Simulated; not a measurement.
```yaml
crystal:
  periodic: [false, false, false]
  atoms:
    - {symbol: S, position_ang: [-2.078000, -0.934200, -0.518500]}
    - {symbol: C, position_ang: [-0.622000, -0.539300, 0.007800]}
    - {symbol: C, position_ang: [0.611800, 0.479900, 0.034500]}
    - {symbol: O, position_ang: [0.574700, -0.981600, 0.229500]}
    - {symbol: H, position_ang: [0.872500, 0.817100, -0.829300]}
    - {symbol: H, position_ang: [0.534300, 1.206700, 1.079200]}
basis:
  gaussian: {orbitals: def2-TZVPP}
correlation: {method: ccsd_t}
output: {forces: true}
```

Geometry: atoms displaced at random (about 0.1 Å) from a stationary point of GFN2-xTB.

What structure does this define?

The molecule is C₂H₂OS. SMILES: `S=C1CO1`. Independent rings (smallest set): 1 of 3 members.

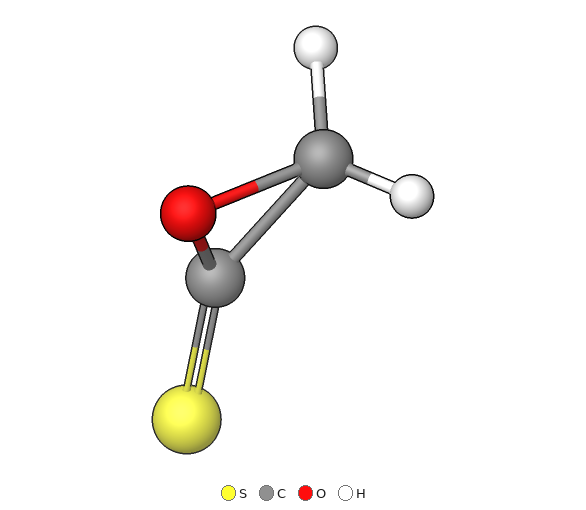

Figure made from data computed with an electronic-structure code.

Time and hardware: the CCSD(T)/def2-TZVPP run behind this (6 atoms in its input) needed 95 s of wall time on 4 threads (processor not recorded). The program was a development build.
